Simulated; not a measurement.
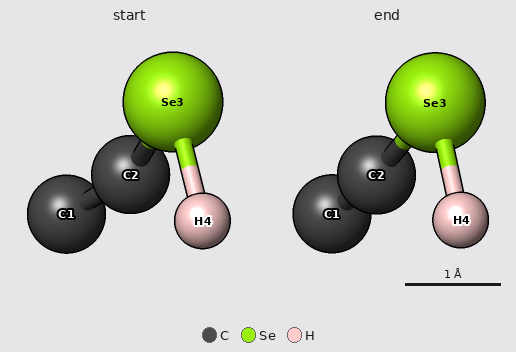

The structure of C2HSe (multiplicity 2) before (left) and after (right) a relaxation, at one scale.

Style: ball-and-stick. Shown from a free direction.

Method: UKS PBE0-D4/def2-TZVP. (force threshold 0.005 eV/Å; at most 200 steps)

### Describe what moved and what it gained.

The largest move after the best rigid fit is that of C2, 0.15 Å. By element the largest moves are C 0.15 Å, Se 0.05 Å, H 0.02 Å. Some distances before and after: C2–Se3 1.792 → 1.766 Å, Se3–H4 1.502 → 1.482 Å, C1–C2 1.291 → 1.277 Å. Bond angles that change, for instance: C1–C2–Se3 162.5° → 173.1°. The energy falls by 0.035 eV in 7 geometry steps. Largest force component: 1 eV/Å at the start, 0.0016 eV/Å at the end. The run took 37 s on 2 threads of Arm Neoverse V2, with other jobs on the host.
